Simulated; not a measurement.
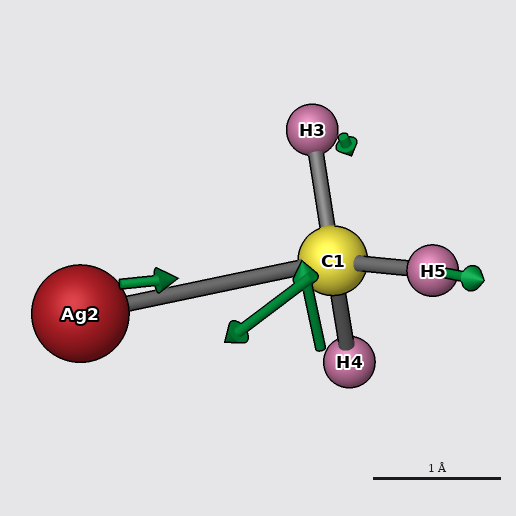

Arrows show the forces on the atoms, 0.4 Å of arrow for 1 eV/Å; forces under a tenth of the largest aren't drawn. The species is neutral and a spin singlet. Level of theory: r2SCAN-D4/def2-TZVPP.

Question: On which atom is the force largest, and how large is it?

Answer: On C1: 2.74 eV/Å.

Question: Which bond do the forces act along most?

Answer: C1–H4, now 1.164 Å: the forces pull its atoms together, so a first step downhill shortens it.

List the force components in the frame of the picture (x right, y up, z towards the viewer), in eV/Å.

```tsv
atom	Fx	Fy	Fz
C1	−1.75	−1.32	−1.63
Ag2	1.18	0.12	−0.37
H3	0.18	−0.41	−0.37
H4	−0.38	1.76	1.27
H5	0.77	−0.15	1.10
```

The r2SCAN-D4/def2-TZVPP run behind this (5 atoms in its input) needed 1 s of wall time on 2 threads (processor not recorded). The program was a development build.
